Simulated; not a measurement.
## Te2Mo monolayer (2H) under uniaxial strain along the armchair direction, normal to a, with the width clamped

Wanted: the shifts of the zone-centre modes of Te2Mo monolayer (2H) with strain.

Main program and level: unnamed code; DFT PBEsol, scalar-relativistic, plane waves, PAW; PAW set soft_1.

## 1. The starting structure

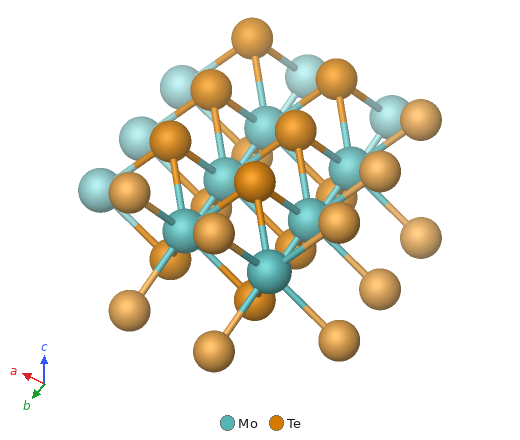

The cell as given, from a free direction (molybdenum teal, tellurium orange). 2×3×1 cells are drawn. Some periodic images of atoms are drawn too.

The cell holds 3 atoms: 1 Mo and 2 Te. Cell: a = 3.530 Å, b = 3.530 Å, c = 31.000 Å, α = 90.0°, β = 90.0°, γ = 120.0°. Vacuum lies along c. The height across the vacuum is the one that the program set for its solve, not the one typed.

## 2. Relaxation

The cell and atoms are relaxed, since residual forces and stress would shift the frequencies. The program lengthens the typed cell of 20.0 Å along the normal to 31.0 Å, as its cut-off of the electrostatics needs, and moves no atom.

input.yaml reads:

```yaml
crystal:
  lattice:
    - [3.53, 0.0, 0.0]
    - [-1.765, 3.05707, 0.0]
    - [0.0, 0.0, 20.0]
  atoms:
    - { symbol: Mo, position: [0.333333, 0.666667, 0.5] }
    - { symbol: Te, position: [0.666667, 0.333333, 0.59] }
    - { symbol: Te, position: [0.666667, 0.333333, 0.41] }
  periodic: [true, true, false]
kpoints:
  mp_grid: { grid: [9, 9, 1] }
hamiltonian:
  xc: pbesol
  pseudopotentials: { kind: paw, paw: { folder: soft_1 }, xc_functional: pbe }
scf:
  occupations: { method: gaussian, width: 0.02 }
output:
  forces: true
  stress: true
  eigenvalues: true
  write_density: true
  write_potential: true
  elf: true
  volumetric_format: npy
relax:
  adjacent_minimum: "off"
  f_tol: 0.005
  max_steps: 80
  cell: { stress_2d_tol: 0.02 }
```

The run is started by

```
$ dft run input.yaml --threads 4 --pin off --max-ram 16384MiB --backend cpu --events-out ev --progress --plain --runs-dir out
```

Numbers of over 12 decimals in the logs are rounded to 6 here.

The log of the run:

```text
Warning: crystal.periodic: the lattice vector that does not repeat stood 0.000° off the slab's normal, 20.000 Å along it as the deck builds it. The run solves the slab on a vector along the normal, 31.000 Å long, with every atom where it was (on the deck's vector they left 16.40 Å outside them, and the widest stretch free of ions among them is 1.80 Å). A fractional position that the run reports is one of the run's ce [...]
Warning: the atoms were moved onto the symmetric positions of the space group found under crystal.symmetry.tolerance 1.0e-5 (fractional; no operation is sought that the atoms, as they stand in a round, miss by more than twice it, and no atom is moved by as much as it), and the run uses the moved positions. Before a round's move an operation carried an atom to 4.71e-6 Å from where it should land, the largest such dist [...]
crystal.periodic: the lattice vector that does not repeat stood 0.000° off the slab's normal, 20.000 Å along it as the deck builds it. The run solves the slab on a vector along the normal, 31.000 Å long, with every atom where it was (on the deck's vector they left 16.40 Å outside them, and the widest stretch free of ions among them is 1.80 Å). A fractional position that the run reports is one of the run's cell, which [...]
Engine: dft, aarch64-unknown-linux-gnu
Pseudopotentials: kind: paw
Pseudopotential: Mo, paw, valence charge 14, recommended cutoff 420 eV (normal), soft_1/Mo.paw
Pseudopotential: Te, paw, valence charge 16, recommended cutoff 420 eV (normal), soft_1/Te.paw
Functional definition: PBEsol
  exchange = pbesol_x
  correlation = pbesol_c
Crystal: 3 atoms, lattice volume = 334.535 Å³
Basis set: ecut = 420 eV, 6481 PW (Γ), exchange–correlation on 48×48×432 points (8 copies of the dense FFT grid, shifted against one another)
Bands: 28, of which v1, the nominal top of the filled ones, is band 23 counted from 1 (22 counted from 0)
Symmetry: 12 space group operations
Space group: P-6m2 (ITA 187), of the structure as read, at distance tolerance 6.9e-5 Å
k-points: 12 of 81 (time reversal used)
Non-local potential: Mo, projectors of the file, l = 0: 3, l = 1: 2, l = 2: 2, l = 3: 1
Non-local potential: Te, projectors of the file, l = 0: 2, l = 1: 2, l = 2: 2, l = 3: 1
PAW form: soft (Blöchl's): semilocal exchange-correlation on the pseudo side does not see the compensation charge
PAW frozen core: Mo, regenerated for the run's functional, and the local potential with it (the file was generated under x = pbe(κ = 0.804, μ = 0.219515), c = pbe(β = 0.066725))
PAW frozen core: Te, regenerated for the run's functional, and the local potential with it (the file was generated under x = pbe(κ = 0.804, μ = 0.219515), c = pbe(β = 0.066725))
PAW one-centre angular grid: Mo, 590 points (default); XC on 64 Gauss nodes
PAW one-centre angular grid: Te, 590 points (default); XC on 64 Gauss nodes
Initial density: superposition of atomic densities (neutral atoms: chi_scale 0, normalization atom)
Initial wavefunctions: pseudopotential atomic-orbital guess
Functional: x = pbesol(κ = 0.804, μ = 0.123457), c = pbesol(β = 0.046)
SCF iter   1: F=—  HF=-18702.233157 eV  |F-HF|=—  |Δ(HF+E_count)|=         —  Δρ=2.44e-2  dr2=2.73e0  ethr=3.10e-3  ⟨swp⟩=19.5  Hψ=2781  notcnv=0
preconditioner: auto → Resta (q_TF=auto, 1.960 Å⁻¹)  ε∞=2.3  [insulator: Δε(μ)=1.153 eV  Ē_g=7.685 eV  σ=0.020 eV  W_gap=1.00  n_scr=18 (ndim 8)  ℏωp=8.6 eV  f_vac=0.744  D(μ)=0.00/eV (n_scr^D=0)  ε∞_Penn≈2.3  vacuum switching on, ρ_ref=4.3e-3 e/Å³]
SCF iter   2: F=—  HF=-18701.813156 eV  |F-HF|=—  |Δ(HF+E_count)|=   4.20e-1  Δρ=1.52e-2  dr2=2.78e0  ethr=3.10e-3  ⟨swp⟩=4.0  Hψ=916  notcnv=0  defer=12
SCF iter   3: F=—  HF=-18701.562690 eV  |F-HF|=—  |Δ(HF+E_count)|=   2.50e-1  Δρ=1.00e-2  dr2=6.04e-1  ethr=3.10e-3  ⟨swp⟩=3.9  Hψ=610  notcnv=0  defer=12
SCF iter   4: F=—  HF=-18701.486495 eV  |F-HF|=—  |Δ(HF+E_count)|=   7.62e-2  Δρ=4.13e-3  dr2=7.40e-2  ethr=1.31e-3  ⟨swp⟩=2.8  Hψ=581  notcnv=0  defer=12
SCF iter   5: F=—  HF=-18701.474554 eV  |F-HF|=—  |Δ(HF+E_count)|=   1.19e-2  Δρ=6.92e-4  dr2=1.64e-3  ethr=1.61e-4  ⟨swp⟩=3.2  Hψ=576  notcnv=0  defer=12
SCF iter   6: F=—  HF=-18701.474544 eV  |F-HF|=—  |Δ(HF+E_count)|=   1.04e-5  Δρ=1.71e-4  dr2=1.19e-4  ethr=3.56e-6  ⟨swp⟩=3.3  Hψ=710  notcnv=0  defer=12
SCF iter   7: F=—  HF=-18701.474550 eV  |F-HF|=—  |Δ(HF+E_count)|=   6.41e-6  Δρ=3.25e-5  dr2=2.47e-6  ethr=2.58e-7  ⟨swp⟩=3.4  Hψ=621  notcnv=0  defer=12
SCF iter   8: F=—  HF=-18701.474642 eV  |F-HF|=—  |Δ(HF+E_count)|=   9.22e-5  Δρ=4.89e-6  dr2=1.77e-7  ethr=5.38e-9  ⟨swp⟩=3.3  Hψ=719  notcnv=0  defer=12
iter 9 did not close the SCF: its close was put off until two iterations running show no level that it waits for move by more than its bar (scf_convergence_deferred on its scf_iter line)
SCF iter   9: F=-18701.474642 eV  HF=-18701.474642 eV  |F-HF|=1.00e-8  |Δ(HF+E_count)|=   2.04e-7  Δρ=1.37e-6  dr2=8.42e-9  ethr=2.17e-10  ⟨swp⟩=28.0  Hψ=3620  notcnv=0
iter 10 did not close the SCF: its close was put off until two iterations running show no level that it waits for move by more than its bar (scf_convergence_deferred on its scf_iter line)
SCF iter  10: F=-18701.474642 eV  HF=-18701.474642 eV  |F-HF|=3.13e-10  |Δ(HF+E_count)|=   1.16e-8  Δρ=3.09e-7  dr2=3.49e-10  ethr=1.83e-11  ⟨swp⟩=10.2  Hψ=2397  notcnv=0
SCF iter  11: F=-18701.474642 eV  HF=-18701.474642 eV  |F-HF|=7.28e-11  |Δ(HF+E_count)|=  4.91e-10  Δρ=6.51e-8  dr2=1.36e-11  ethr=1.00e-12  ⟨swp⟩=8.5  Hψ=2216  notcnv=0
SCF 1 converged in 11 iterations: F = -18701.474642 eV  dr2 = 1.36e-11
  greatest PAW one-centre occupation: 0.998 electrons in one spin orbital (limit 2), on the Mo atom at site 0 (counted from 0), in its partial waves of l = 0
relax step   1: F+E_penalty+E_count = -18701.47464249 eV  Δ(F+E_penalty+E_count) = +0.000e0 eV  max|allowed force component| = 1.591e-1 eV/Å  Δτ_max = 0.0000 Å  P = -1.498 N/m  Ω = 334.535 Å³  fix = [c, alpha, beta]  reactions: c -0.000 N/m  (11 SCF iters, dr2 threshold 1.00e-7 eV, accepted)
Crystal: 3 atoms, lattice volume = 325.737 Å³
Basis set: ecut = 420 eV, 6361 PW (Γ), exchange–correlation on 48×48×432 points (8 copies of the dense FFT grid, shifted against one another)
Initial density: handed on by an earlier stage of this run
Initial wavefunctions: those handed on with the density
iter 1 solved again at ethr=4.64e-5 eV; its pass at ethr=3.10e-3 eV (dr2=2.14e-2 eV) is discarded
SCF iter   1: F=—  HF=-18701.478226 eV  |F-HF|=—  |Δ(HF+E_count)|=         —  Δρ=1.36e-3  dr2=2.21e-2  ethr=4.64e-5  ⟨swp⟩=3.2  Hψ=2666  notcnv=0
[...]
greatest PAW one-centre occupation: 0.999 electrons in one spin orbital (limit 2), on the Mo atom at site 0 (counted from 0), in its partial waves of l = 0
relax step   2: F+E_penalty+E_count = -18701.47580966 eV  Δ(F+E_penalty+E_count) = -1.167e-3 eV  max|allowed force component| = 3.783e-1 eV/Å  Δτ_max = 0.0195 Å  P = +1.033 N/m  Ω = 325.737 Å³  energy of the carried Pulay correction = +4.384e-4 eV  fix = [c, alpha, beta]  reactions: c +0.000 N/m  (8 SCF iters, dr2 threshold 3.00e-7 eV, accepted)
Crystal: 3 atoms, lattice volume = 324.991 Å³
Basis set: ecut = 420 eV, 6337 PW (Γ), exchange–correlation on 48×48×432 points (8 copies of the dense FFT grid, shifted against one another)
iter 1 solved again at ethr=2.03e-5 eV; its pass at ethr=3.10e-3 eV (dr2=9.35e-3 eV) is discarded
SCF iter   1: F=—  HF=-18701.485683 eV  |F-HF|=—  |Δ(HF+E_count)|=         —  Δρ=1.27e-3  dr2=8.66e-3  ethr=2.03e-5  ⟨swp⟩=3.8  Hψ=2399  notcnv=0
preconditioner: auto → Resta (q_TF=auto, 1.970 Å⁻¹)  ε∞=2.4  [insulator: Δε(μ)=1.255 eV  Ē_g=7.388 eV  σ=0.020 eV  W_gap=1.00  n_scr=18 (ndim 8)  ℏωp=8.7 eV  f_vac=0.748  D(μ)=0.00/eV (n_scr^D=0)  ε∞_Penn≈2.4  vacuum switching on, ρ_ref=4.0e-3 e/Å³]
SCF iter   2: F=—  HF=-18701.486194 eV  |F-HF|=—  |Δ(HF+E_count)|=   5.11e-4  Δρ=1.24e-3  dr2=1.68e-2  ethr=1.88e-5  ⟨swp⟩=3.4  Hψ=609  notcnv=0
SCF iter   3: F=—  HF=-18701.484426 eV  |F-HF|=—  |Δ(HF+E_count)|=   1.77e-3  Δρ=4.39e-4  dr2=4.85e-4  ethr=1.88e-5  ⟨swp⟩=3.2  Hψ=570  notcnv=0
SCF iter   4: F=—  HF=-18701.484337 eV  |F-HF|=—  |Δ(HF+E_count)|=   8.89e-5  Δρ=9.57e-5  dr2=1.58e-5  ethr=1.05e-6  ⟨swp⟩=3.4  Hψ=583  notcnv=0
SCF iter   5: F=—  HF=-18701.484414 eV  |F-HF|=—  |Δ(HF+E_count)|=   7.72e-5  Δρ=2.04e-5  dr2=1.75e-6  ethr=3.42e-8  ⟨swp⟩=3.8  Hψ=731  notcnv=0
SCF iter   6: F=-18701.484414 eV  HF=-18701.484414 eV  |F-HF|=4.63e-8  |Δ(HF+E_count)|=   1.86e-7  Δρ=5.15e-6  dr2=1.57e-7  ethr=6.52e-10  ⟨swp⟩=20.5  Hψ=3671  notcnv=0
SCF 3 converged in 6 iterations: F = -18701.484414 eV  dr2 = 1.57e-7
relax step   3: F+E_penalty+E_count = -18701.48441427 eV  Δ(F+E_penalty+E_count) = -8.605e-3 eV  max|allowed force component| = 9.458e-2 eV/Å  Δτ_max = 0.0342 Å  P = +0.181 N/m  Ω = 324.991 Å³  energy of the carried Pulay correction = +4.765e-4 eV  fix = [c, alpha, beta]  reactions: c +0.000 N/m  (6 SCF iters, dr2 threshold 3.00e-7 eV, accepted)
[...]
relax step   4: F+E_penalty+E_count = -18701.48571564 eV  Δ(F+E_penalty+E_count) = -1.301e-3 eV  max|allowed force component| = 4.596e-3 eV/Å  Δτ_max = 0.0119 Å  P = -0.084 N/m  Ω = 327.621 Å³  energy of the carried Pulay correction = +3.429e-4 eV  fix = [c, alpha, beta]  reactions: c -0.000 N/m  (6 SCF iters, dr2 threshold 3.00e-7 eV, accepted)
[...]
relax step   5: F+E_penalty+E_count = -18701.48577240 eV  Δ(F+E_penalty+E_count) = -5.677e-5 eV  max|allowed force component| = 4.267e-4 eV/Å  Δτ_max = 0.0006 Å  P = +0.001 N/m  Ω = 327.179 Å³  energy of the carried Pulay correction = +3.652e-4 eV  fix = [c, alpha, beta]  reactions: c +0.000 N/m  (5 SCF iters, dr2 threshold 9.46e-9 eV, accepted)
Initial wavefunctions: pseudopotential atomic-orbital guess (no wavefunctions were taken with the density)
iter 1 solved again at ethr=4.62e-8 eV; its pass at ethr=3.10e-3 eV (dr2=2.12e-5 eV) is discarded
SCF iter   1: F=—  HF=-18701.485326 eV  |F-HF|=—  |Δ(HF+E_count)|=         —  Δρ=1.31e-5  dr2=1.41e-7  ethr=4.62e-8  ⟨swp⟩=7.7  Hψ=4403  notcnv=0
SCF iter   2: F=—  HF=-18701.485408 eV  |F-HF|=—  |Δ(HF+E_count)|=   8.13e-5  Δρ=6.01e-6  dr2=2.50e-8  ethr=3.06e-10  ⟨swp⟩=4.5  Hψ=998  notcnv=0
SCF iter   3: F=—  HF=-18701.485408 eV  |F-HF|=—  |Δ(HF+E_count)|=   2.48e-8  Δρ=2.18e-6  dr2=3.09e-8  ethr=5.44e-11  ⟨swp⟩=3.8  Hψ=717  notcnv=0
SCF iter   4: F=—  HF=-18701.485408 eV  |F-HF|=—  |Δ(HF+E_count)|=  7.06e-10  Δρ=1.26e-6  dr2=1.03e-8  ethr=5.44e-11  ⟨swp⟩=3.0  Hψ=481  notcnv=0
SCF iter   5: F=—  HF=-18701.485408 eV  |F-HF|=—  |Δ(HF+E_count)|=  4.62e-10  Δρ=4.07e-7  dr2=2.82e-10  ethr=2.23e-11  ⟨swp⟩=2.5  Hψ=462  notcnv=0
SCF iter   6: F=—  HF=-18701.485408 eV  |F-HF|=—  |Δ(HF+E_count)|=  1.38e-10  Δρ=1.13e-7  dr2=6.32e-11  ethr=1.00e-12  ⟨swp⟩=3.2  Hψ=567  notcnv=0
SCF iter   7: F=—  HF=-18701.485408 eV  |F-HF|=—  |Δ(HF+E_count)|=    0.00e0  Δρ=2.39e-8  dr2=3.06e-12  ethr=1.00e-12  ⟨swp⟩=1.8  Hψ=397  notcnv=0
SCF iter   8: F=-18701.485408 eV  HF=-18701.485408 eV  |F-HF|=3.27e-11  |Δ(HF+E_count)|=  2.18e-11  Δρ=9.83e-9  dr2=7.89e-13  ethr=1.00e-12  ⟨swp⟩=11.8  Hψ=2251  notcnv=0
SCF 6 converged in 8 iterations: F = -18701.485408 eV  dr2 = 7.89e-13
relax step   6: F+E_penalty+E_count = -18701.48540760 eV  Δ(F+E_penalty+E_count) = +3.648e-4 eV  max|allowed force component| = 5.625e-4 eV/Å  Δτ_max = 0.0000 Å  P = +0.001 N/m  Ω = 327.179 Å³  fix = [c, alpha, beta]  reactions: c +0.000 N/m  stress off target by 1.05e-3 N/m on what of the cell is left free  SCF on the basis re-selected at this cell (its energy is not comparable with the rows above)  (8 SCF iters)
basis re-selected at this cell: Δ(F+E_penalty+E_count) = +3.648e-4 eV, ΔP = -0.000 N/m vs the last step (what re-selecting the basis moved, of the pressure what is left beyond the Pulay correction that the steps carried, after the strain that the cell walked since its last selection, with what the two solves' SCF thresholds leave and, on support functions, any second-order correction that the steps lacked; it is no m [...]
SCF converged after 8 iterations
Free energy (F): -18701.485408 eV
Harris-Foulkes:  -18701.485408 eV  (|F-HF|=3.27e-11)
Internal energy: -18701.485408 eV  (E = F + TS)
E sigma→0 (E₀):  -18701.485408 eV
Fermi energy:    -4.324562 eV
--- Per-component energies (eV) ---
  E_band       = -1362.031544
  E_kinetic    = 769.490695
  E_local      = -111312.916747  (includes V_loc(G=0)·N_el)
  E_nonlocal   = 289.357426
  E_hartree    = 55136.018533
  E_xc         = -418.594375
  E_vxc        = -423.495773  (∫ρ·V_xc dr)
  E_paw        = -12343.532659  (= ΣΔE_a)
  E_vpaw       = -956.504564  (= ΣTr[D̂ρ^β])
  E_aug_tail   = 0.000224  (compensation charges beyond the density's cutoff)
  E_ewald      = 49177.732573
  E_core_change = 0.958922  (= ΣΔE_core)
  E_smearing   = -0.000000  (= −TS)
  E_closure    = 0.000000  (closes the sum)
  Σ components = -18701.485408   (vs F -18701.485408, Δ=0.00e0)
--- Forces (eV/Å), atoms counted from 1 ---
  atom   1  Mo     0.00000000    -0.00000000    -0.00000000
  atom   2  Te     0.00000000     0.00000000     0.00056248
  atom   3  Te     0.00000000     0.00000000    -0.00056248
  max |Σ_I F_I| component: 6.94e-18 eV/Å
--- 2D stress c σ (N/m, compression-positive) ---
        0.001049      -0.000000      -0.000000
        0.000000       0.001049       0.000000
       -0.000000       0.000000       0.000000
  P = ½ c Tr σ = 0.0010 N/m
--- Band table (eV; the first three rows and the last of 12) ---
  k-point 0: bands = [... 19 lower, -6.5572, -5.7527, -5.7527, -5.4931, -1.6512 (-1.6512°), -1.6512 (-1.6512°), -1.3540, -1.3540, ... 1 higher]
  k-point 1: bands = [... 19 lower, -6.4089, -5.9788, -5.6652, -5.5016, -2.2999, -2.2805, -1.7293 (-1.7293°), -1.5158, ... 1 higher]
  k-point 2: bands = [... 19 lower, -6.4669, -6.0100, -5.9736, -5.6872, -3.2897, -2.6768, -2.4588, -1.2843, ... 1 higher]
  k-point 11: bands = [... 19 lower, -7.9772, -7.8621, -6.6998, -4.9262, -3.7230, -3.0723, -2.2462, -0.6512, ... 1 higher]
  ° read free of the cell's end (the report's vacuum.weakly_bound_levels)
--- Relaxed structure (5 steps of the walk, 5 accepted, 1 SCFs on fresh bases) ---
  F+E_penalty+E_count = -18701.48540760 eV   max|allowed force component| = 5.625e-4 eV/Å   (the final SCF, on the basis selected at the relaxed cell)
  cell:  # Å, volume = 327.1795 Å³
    - [3.490976, 0.0, 0]
    - [-1.745488, 3.023274, 0]
    - [0, 0, 31.0]
  atoms:
    - { symbol: Mo, position: [0.333333, 0.666667, 0.322581] }
    - { symbol: Te, position: [0.666667, 0.333333, 0.380754] }
    - { symbol: Te, position: [0.666667, 0.333333, 0.264408] }
```

The job ended after 27 s (4 threads of Arm Neoverse V1, shared host; peak memory 0.63 GiB).

Step by step:

| step | energy less that of the first step (eV) | largest force component (eV/Å) | volume (Å³) |
| --- | --- | --- | --- |
| 1 | 0.0000 | 0.1591 | 334.54 |
| 2 | -0.0012 | 0.3783 | 325.74 |
| 3 | -0.0098 | 0.0946 | 324.99 |
| 4 | -0.0111 | 0.0046 | 327.62 |
| 5 | -0.0111 | 0.0004 | 327.18 |
| 6* | -0.0108 | 0.0006 | 327.18 |

Relaxation steps marked * repeat the geometry before them on a plane-wave basis chosen anew for their cell, so energy and pressure can jump there.

Forces are held to the 12 operations that the run works with; a distortion that breaks them can't arise in this run.

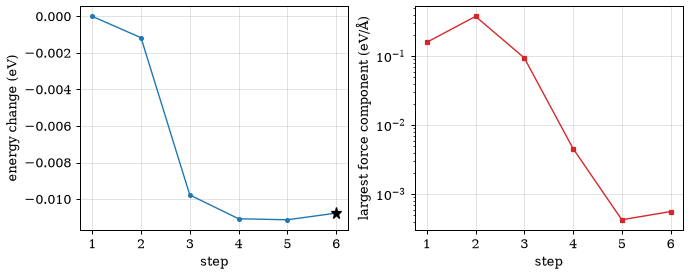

Energy and largest force along the relaxation. Stars mark steps on a basis chosen anew.

| cell as run | before | after | change |
| --- | --- | --- | --- |
| a (Å) | 3.530 | 3.491 | -1.1 % |
| b (Å) | 3.530 | 3.491 | -1.1 % |

Final coordinates:

```cif
data_structure
_symmetry_space_group_name_H-M 'P 1'
_symmetry_Int_Tables_number 1
_cell_length_a 3.4910
_cell_length_b 3.4910
_cell_length_c 31.0000
_cell_angle_alpha 90.000
_cell_angle_beta 90.000
_cell_angle_gamma 120.000
_cell_volume 327.18
loop_
_atom_site_label
_atom_site_type_symbol
_atom_site_fract_x
_atom_site_fract_y
_atom_site_fract_z
_atom_site_occupancy
Mo1 Mo 0.33333 0.66667 0.32258 1
Te2 Te 0.66667 0.33333 0.38075 1
Te3 Te 0.66667 0.33333 0.26441 1
```

This step gave:

```
gap on the k-mesh : 1.203 eV
area per atom     : 3.518 Å²
```

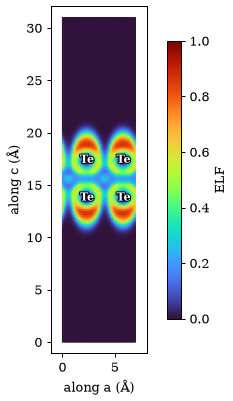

ELF in the ac plane at fractional y = 0.333, with atoms of Te within 0.2 Å of it. It is the smooth field of the valence electrons, not physical close to the nuclei.

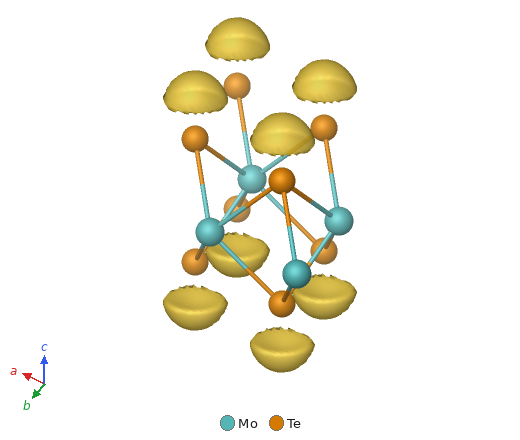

Surface of ELF = 0.78. 2×2×1 cells are drawn.

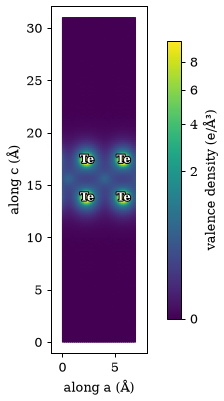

Valence density in the ac plane at fractional y = 0.333, with atoms of Te within 0.2 Å of it. It is the smooth field of the valence electrons, not physical close to the nuclei. The colour scale is stretched toward low values.

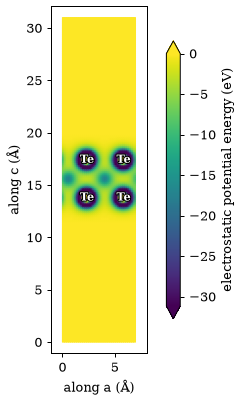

Electrostatic potential energy in the ac plane at fractional y = 0.333, with atoms of Te within 0.2 Å of it. With pseudopotentials it is smooth inside the atoms' cores, unlike the true potential.

[end of part 1 of 3]

[Logs are printed without paths, hosts, clocks, repeated set-up lines and the standing remarks that a program may print on its own settings, such as how far it seeks lower states.]

[Hosts, paths, dates, database ids (printed as entryN), source tags and the programs' standing remarks are cut or masked in the printed files.]
